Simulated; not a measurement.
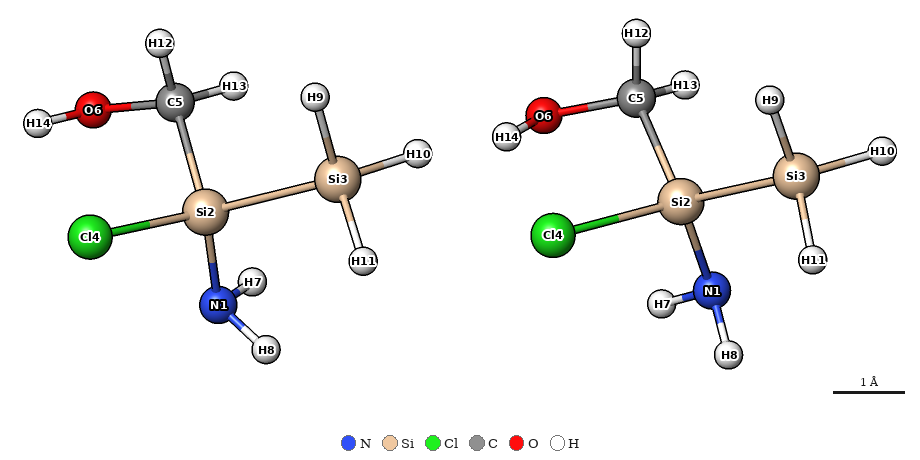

Two geometries of CH₈ClNOSi₂, drawn at one scale. One is the start of a relaxation, the other its converged end. A ball-and-stick model, seen from a free direction.

The calculation used an electronic-structure code, RKS r2SCANh/STO-3G. (no spin polarisation; force threshold 0.015 eV/Å; at most 40 steps)

Which geometry has the lower energy?

Answer. The right one is the relaxed one. The run was meant to prepare an end point of a later path (inversion) calculation, from a guessed geometry; whether the relaxed structure still is that end point isn't judged here. H7 moves most after the best rigid fit: 0.79 Å. By element the largest moves are H 0.79 Å, N 0.56 Å, Si 0.28 Å, Cl 0.25 Å, O 0.23 Å, C 0.13 Å. Near-neighbour distances that change, for instance: Si3–H9 1.533 → 1.441 Å, Si2–Cl4 2.077 → 2.158 Å, N1–Si2 1.657 → 1.734 Å, Si3–H11 1.505 → 1.442 Å. Bond angles that change, for instance: Si3–Si2–C5 107.9° → 118.8°, C5–O6–H14 108.2° → 100.9°, Cl4–Si2–C5 105.7° → 99.1°. Among other motions, groups turn about Si2–C5 by about 20°. After 18 accepted moves (20 points after the start) the energy has fallen by 0.960 eV. The largest force component goes from 3.8 to 0.014 eV/Å. The line search rejected the trial steps at points 8, 11 of the run, counted from 0. The run took 5 min on 1 thread of Intel(R) Xeon(R) Processor @ 2.50GHz (Skylake/Cascade Lake) (shared host), peak memory 0.22 GiB.

Limits of the set-up: STO-3G is a minimal basis, so the numbers are rough.
